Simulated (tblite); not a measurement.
## Saddle-point search of C$_{4}$H$_{5}$F$_{2}$NO$_{2}$

C$_{4}$H$_{5}$F$_{2}$NO$_{2}$, SMILES C=C(OC(F)F)C(N)=O, computed with GFN2-xTB saddle search (eigenvector following) and harmonic vibrations, gas phase (tblite 0.8.0).

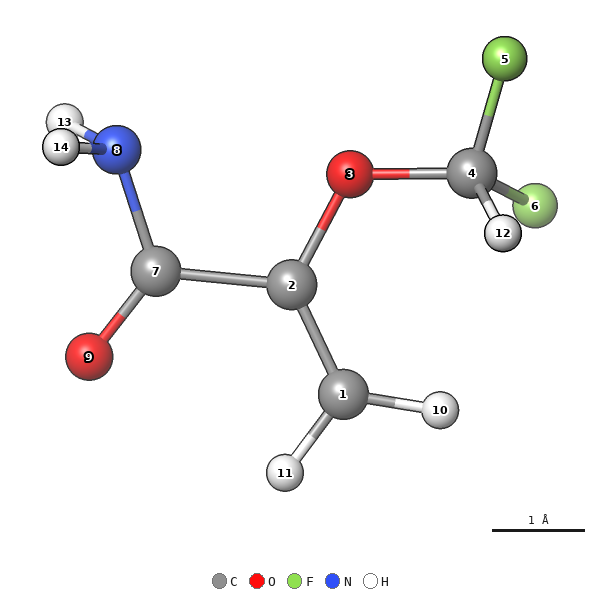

Figure 1. The structure as given in the input (ball-and-stick view, seen at a tilt; atoms are numbered from 1 in the order of the input). Bond lengths as drawn: C–C 1.33 to 1.50 Å, C–F 1.34 to 1.36 Å, C–H 1.08 to 1.11 Å, C–N 1.42 Å, C–O 1.20 to 1.37 Å and H–N 1.02 Å.

The input
```
{"job": {"xc": "GFN2-xTB", "basis": "xTB", "kind": "saddle"}, "charge": 0, "multiplicity": 1}
C     -0.377506    -1.048247    -1.273395
C     -0.285813    -0.145358    -0.299946
O      0.860904     0.274694     0.330995
C      2.013337    -0.383208     0.080270
F      2.924127     0.035025     0.964824
F      2.512007    -0.085847    -1.147662
C     -1.507246     0.545467     0.222210
N     -1.243103     1.363251     1.349488
O     -2.590732     0.398578    -0.280324
H      0.460463    -1.561522    -1.709695
H     -1.352820    -1.269669    -1.668490
H      1.936469    -1.486971     0.143097
H     -1.541461     2.315806     1.155003
H     -1.808627     1.048001     2.133624
```

The first line tells a small driver script what to run in tblite; the rest is the geometry in Å.

Run on 1 CPU thread, shared host.

Launched with:
```bash
OMP_NUM_THREADS=1 python <driver script> task.json out
```

The program's output
```
step      E/eV     max force
  0    -859.54775   0.0283
  1    -859.54988   0.1848
  2    -859.54912   0.0446
  3    -859.54997   0.0411
  4    -859.55037   0.0981
  5    -859.55025   0.0069
  6    -859.55045   0.0203
  7    -859.55048   0.0114
  8    -859.55048   0.0010
lowest wavenumbers (cm-1): -532.7 42.2 58.8 87.7 138.1 234.2
```

Trajectory as extended XYZ (Å, eV, eV/Å), 9 frames, from step=0 to step=8
```
14
Properties=species:S:1:pos:R:3:forces:R:3 step=0 energy=-859.54775
C    -0.3775   -1.0482   -1.2734   -0.0030   0.0050   0.0000
C    -0.2858   -0.1454   -0.2999    0.0010   0.0080   0.0010
O     0.8609    0.2747    0.3310    0.0060   0.0050  -0.0080
C     2.0133   -0.3832    0.0803    0.0020  -0.0050  -0.0010
F     2.9241    0.0350    0.9648    0.0050  -0.0050  -0.0030
F     2.5120   -0.0858   -1.1477    0.0090  -0.0110   0.0000
C    -1.5072    0.5455    0.2222   -0.0240  -0.0080  -0.0080
N    -1.2431    1.3633    1.3495   -0.0200   0.0000  -0.0070
O    -2.5907    0.3986   -0.2803    0.0160  -0.0230  -0.0040
H     0.4605   -1.5615   -1.7097    0.0030   0.0160   0.0020
H    -1.3528   -1.2697   -1.6685   -0.0040   0.0060   0.0050
H     1.9365   -1.4870    0.1431    0.0030  -0.0060   0.0020
H    -1.5415    2.3158    1.1550    0.0020   0.0050   0.0070
H    -1.8086    1.0480    2.1336    0.0040   0.0140   0.0130
14
Properties=species:S:1:pos:R:3:forces:R:3 step=1 energy=-859.54988
C    -0.3711   -1.0247   -1.2904    0.0060   0.0030   0.0020
C    -0.2832   -0.1387   -0.3007   -0.0190  -0.0010  -0.0070
O     0.8668    0.2831    0.3237    0.0080  -0.0020  -0.0030
C     2.0111   -0.3946    0.0865    0.0000  -0.0010  -0.0020
F     2.9203    0.0080    0.9801   -0.0040  -0.0030  -0.0050
F     2.5303   -0.1091   -1.1361   -0.0020  -0.0060   0.0080
C    -1.5123    0.5233    0.2414   -0.1160  -0.0110  -0.0360
N    -1.2429    1.3897    1.3319   -0.0640  -0.0110  -0.0230
O    -2.6059    0.3184   -0.2225    0.1670   0.0280   0.0740
H     0.4717   -1.5130   -1.7464   -0.0110   0.0130   0.0090
H    -1.3475   -1.2543   -1.6783    0.0010   0.0010   0.0010
H     1.9130   -1.4971    0.1497    0.0020   0.0050  -0.0010
H    -1.5802    2.3251    1.1136    0.0100  -0.0430   0.0190
H    -1.7701    1.0840    2.1474    0.0230   0.0270  -0.0370
14
Properties=species:S:1:pos:R:3:forces:R:3 step=2 energy=-859.54912
C    -0.3743   -1.0376   -1.2785   -0.0020   0.0030   0.0000
C    -0.2838   -0.1435   -0.2968    0.0060   0.0050   0.0010
O     0.8647    0.2745    0.3328    0.0010   0.0040  -0.0040
C     2.0138   -0.3896    0.0820    0.0010  -0.0030   0.0010
F     2.9266    0.0214    0.9678    0.0030  -0.0020   0.0000
F     2.5161   -0.0939   -1.1448    0.0060  -0.0060  -0.0020
C    -1.5091    0.5359    0.2310    0.0170   0.0010   0.0050
N    -1.2467    1.3754    1.3421    0.0050   0.0030   0.0010
O    -2.5943    0.3650   -0.2589   -0.0350  -0.0210  -0.0180
H     0.4653   -1.5403   -1.7231    0.0050   0.0070  -0.0020
H    -1.3502   -1.2603   -1.6715   -0.0030   0.0030   0.0020
H     1.9302   -1.4931    0.1427    0.0000  -0.0050   0.0030
H    -1.5611    2.3201    1.1364   -0.0020   0.0120  -0.0010
H    -1.7971    1.0660    2.1389   -0.0020   0.0000   0.0160
14
Properties=species:S:1:pos:R:3:forces:R:3 step=3 energy=-859.54997
C    -0.3718   -1.0281   -1.2855    0.0010   0.0020  -0.0010
C    -0.2827   -0.1401   -0.2980   -0.0040   0.0020  -0.0020
O     0.8672    0.2791    0.3285    0.0020   0.0010  -0.0030
C     2.0128   -0.3939    0.0845    0.0000  -0.0010   0.0000
F     2.9247    0.0114    0.9739   -0.0010  -0.0010   0.0000
F     2.5241   -0.1047   -1.1403    0.0020  -0.0040   0.0020
C    -1.5110    0.5276    0.2382   -0.0280  -0.0040  -0.0090
N    -1.2464    1.3854    1.3352   -0.0150  -0.0010  -0.0060
O    -2.6005    0.3332   -0.2355    0.0370   0.0000   0.0180
H     0.4697   -1.5213   -1.7376   -0.0010   0.0060   0.0000
H    -1.3482   -1.2544   -1.6754    0.0000   0.0010   0.0010
H     1.9199   -1.4968    0.1467   -0.0010   0.0000   0.0010
H    -1.5764    2.3234    1.1210    0.0010  -0.0080   0.0040
H    -1.7814    1.0791    2.1442    0.0070   0.0080  -0.0050
14
Properties=species:S:1:pos:R:3:forces:R:3 step=4 energy=-859.55037
C    -0.3690   -1.0155   -1.2964    0.0030   0.0000   0.0000
C    -0.2820   -0.1362   -0.3008   -0.0110  -0.0010  -0.0030
O     0.8696    0.2863    0.3207    0.0050  -0.0040  -0.0010
C     2.0105   -0.3990    0.0885   -0.0010   0.0010  -0.0020
F     2.9192   -0.0014    0.9848   -0.0040  -0.0010  -0.0020
F     2.5368   -0.1194   -1.1324   -0.0040  -0.0020   0.0070
C    -1.5133    0.5151    0.2491   -0.0570  -0.0030  -0.0200
N    -1.2443    1.3983    1.3252   -0.0310  -0.0060  -0.0100
O    -2.6081    0.2903   -0.2002    0.0880   0.0170   0.0400
H     0.4753   -1.4937   -1.7597   -0.0080   0.0050   0.0050
H    -1.3457   -1.2485   -1.6815    0.0020   0.0000   0.0000
H     1.9044   -1.5008    0.1528    0.0010   0.0050  -0.0020
H    -1.5955    2.3262    1.0990    0.0050  -0.0230   0.0100
H    -1.7577    1.0983    2.1509    0.0120   0.0120  -0.0220
14
Properties=species:S:1:pos:R:3:forces:R:3 step=5 energy=-859.55025
C    -0.3708   -1.0231   -1.2893    0.0000   0.0020   0.0010
C    -0.2824   -0.1394   -0.2978    0.0000   0.0000  -0.0020
O     0.8681    0.2798    0.3278   -0.0010   0.0020  -0.0010
C     2.0122   -0.3964    0.0859    0.0010  -0.0010   0.0010
F     2.9232    0.0050    0.9780    0.0000  -0.0010   0.0000
F     2.5278   -0.1079   -1.1372    0.0030  -0.0020  -0.0010
C    -1.5118    0.5223    0.2430   -0.0050   0.0020  -0.0020
N    -1.2463    1.3912    1.3308   -0.0030   0.0000  -0.0030
O    -2.6026    0.3158   -0.2215    0.0040  -0.0040   0.0040
H     0.4717   -1.5106   -1.7457    0.0010   0.0020  -0.0010
H    -1.3471   -1.2511   -1.6780   -0.0010   0.0010   0.0000
H     1.9155   -1.4990    0.1467   -0.0010  -0.0010   0.0010
H    -1.5845    2.3248    1.1110    0.0000  -0.0020   0.0010
H    -1.7729    1.0885    2.1463    0.0020   0.0020   0.0010
14
Properties=species:S:1:pos:R:3:forces:R:3 step=6 energy=-859.55045
C    -0.3694   -1.0164   -1.2950    0.0010   0.0010   0.0000
C    -0.2820   -0.1376   -0.2991   -0.0020   0.0000  -0.0010
O     0.8692    0.2825    0.3247    0.0000   0.0000   0.0000
C     2.0110   -0.3992    0.0880    0.0000   0.0000   0.0000
F     2.9202   -0.0027    0.9843   -0.0010   0.0000   0.0000
F     2.5341   -0.1136   -1.1326    0.0000  -0.0010   0.0010
C    -1.5129    0.5157    0.2488   -0.0130  -0.0010  -0.0040
N    -1.2452    1.3986    1.3248   -0.0060  -0.0010  -0.0030
O    -2.6065    0.2920   -0.2015    0.0180   0.0030   0.0090
H     0.4744   -1.4967   -1.7568   -0.0010   0.0010   0.0000
H    -1.3459   -1.2472   -1.6818    0.0000   0.0000   0.0000
H     1.9079   -1.5013    0.1483    0.0000   0.0000   0.0000
H    -1.5949    2.3264    1.0985    0.0010  -0.0050   0.0020
H    -1.7601    1.0995    2.1492    0.0030   0.0030  -0.0040
14
Properties=species:S:1:pos:R:3:forces:R:3 step=7 energy=-859.55048
C    -0.3688   -1.0134   -1.2975    0.0000   0.0000   0.0000
C    -0.2818   -0.1367   -0.2997   -0.0010   0.0000   0.0000
O     0.8697    0.2839    0.3233    0.0000   0.0000   0.0000
C     2.0105   -0.4005    0.0889    0.0000   0.0000   0.0000
F     2.9188   -0.0060    0.9870    0.0000   0.0000   0.0000
F     2.5369   -0.1165   -1.1306    0.0000   0.0000   0.0010
C    -1.5132    0.5128    0.2514   -0.0070  -0.0010  -0.0020
N    -1.2448    1.4017    1.3222   -0.0030  -0.0010  -0.0010
O    -2.6077    0.2817   -0.1926    0.0100   0.0020   0.0050
H     0.4755   -1.4904   -1.7616   -0.0010   0.0000   0.0000
H    -1.3453   -1.2455   -1.6834    0.0000   0.0000   0.0000
H     1.9045   -1.5023    0.1491    0.0000   0.0000   0.0000
H    -1.5997    2.3269    1.0932    0.0010  -0.0020   0.0010
H    -1.7546    1.1044    2.1503    0.0010   0.0010  -0.0020
14
Properties=species:S:1:pos:R:3:forces:R:3 step=8 energy=-859.55048
C    -0.3687   -1.0131   -1.2977    0.0000   0.0000   0.0000
C    -0.2818   -0.1368   -0.2996    0.0000   0.0000   0.0000
O     0.8697    0.2836    0.3236    0.0000   0.0000   0.0000
C     2.0105   -0.4007    0.0890    0.0000   0.0000   0.0000
F     2.9187   -0.0067    0.9873    0.0000   0.0000   0.0000
F     2.5371   -0.1161   -1.1303    0.0000   0.0000   0.0000
C    -1.5132    0.5124    0.2518    0.0000   0.0000   0.0000
N    -1.2448    1.4022    1.3217    0.0000   0.0000   0.0000
O    -2.6077    0.2804   -0.1914    0.0010   0.0000   0.0000
H     0.4755   -1.4898   -1.7620    0.0000   0.0000   0.0000
H    -1.3453   -1.2451   -1.6837    0.0000   0.0000   0.0000
H     1.9045   -1.5026    0.1487    0.0000   0.0000   0.0000
H    -1.6002    2.3270    1.0923    0.0000   0.0000   0.0000
H    -1.7540    1.1053    2.1503    0.0000   0.0000   0.0000
```

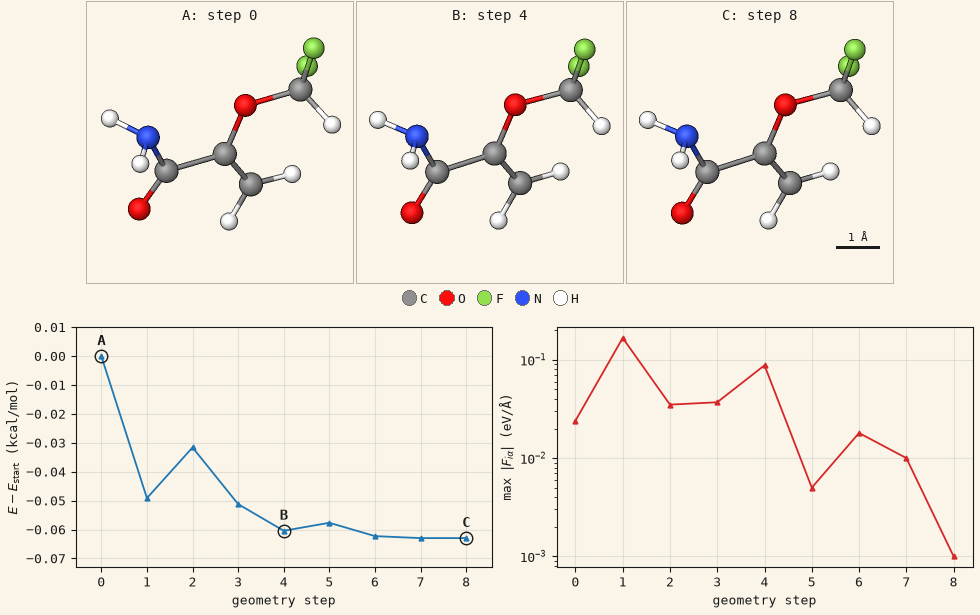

Figure 2. Frames of the saddle-point search (ball-and-stick view, seen at a tilt) above the curves, on which the letters mark them (steps are counted from 0).

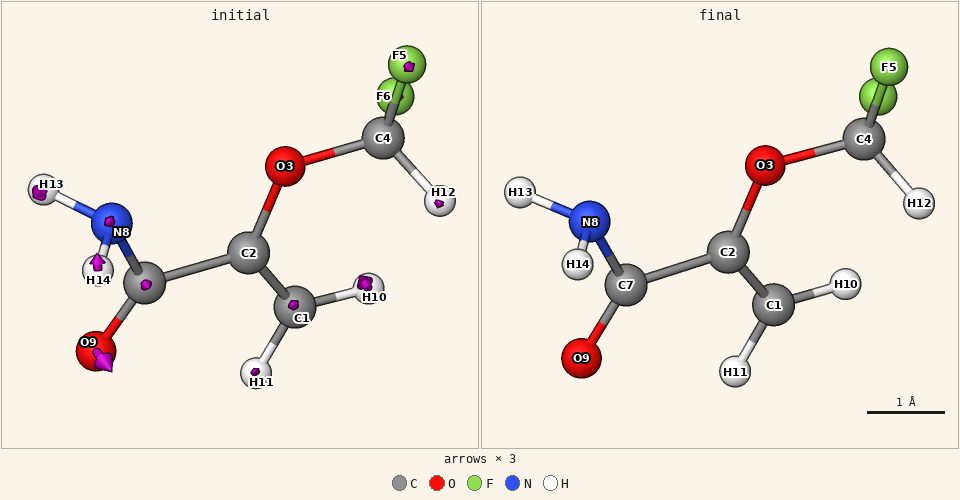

Figure 3. Before (left) and after (right) the saddle-point search, at one scale (ball-and-stick view, seen at a tilt). The pink arrows give the displacements, magnified 3 times. After 8 geometry steps the energy has fallen by 0.06 kcal/mol. The largest force component goes from 0.024 to 0.001 eV/Å. The largest move after the best rigid fit is that of O9, 0.15 Å. By element the largest moves are O 0.15 Å, H 0.09 Å, N 0.05 Å, F 0.05 Å, C 0.04 Å. (Atoms are counted from 1 in the order of the input.)

Results in brief

```tsv
quantity	value
outcome	converged
total energy	−859.5505 eV
point group	C1
wall time	1.9 s
peak memory	0.19 GiB
```

Hardware: one thread of Intel Xeon 6975P-C. The machine was shared with other jobs.
